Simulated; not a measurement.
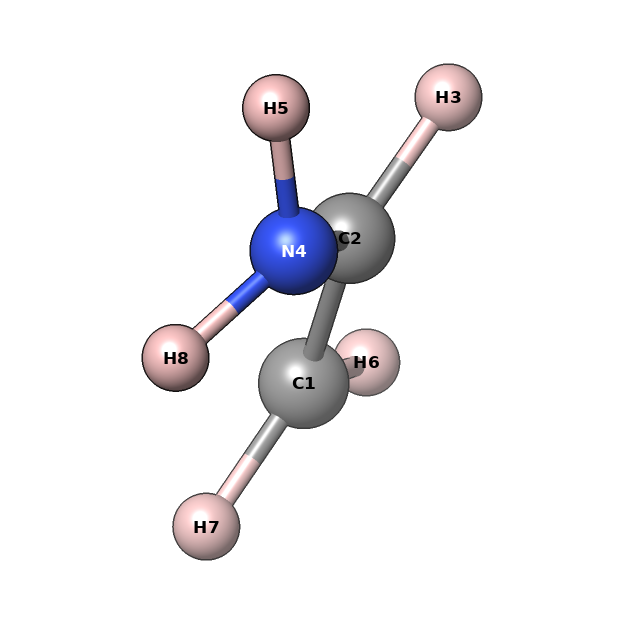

C2 lies behind N4. The molecule seen a little off the N4–C2 bond, N4 in front. Depth is shown by fading: the farther an atom, the more it takes the colour of the background. The computed structure is the end point of a PBE0-D4/def2-TZVP optimisation.

### What is the torsion angle H5–N4–C2–C1? The sign is positive where the front bond must turn clockwise to cover the back bond.

−152°, antiperiplanar (anti).

Run time: the PBE0-D4/def2-TZVP relaxation behind this (8 atoms in its input) took 7 s of wall time on 4 threads (processor not recorded). The program was a development build.
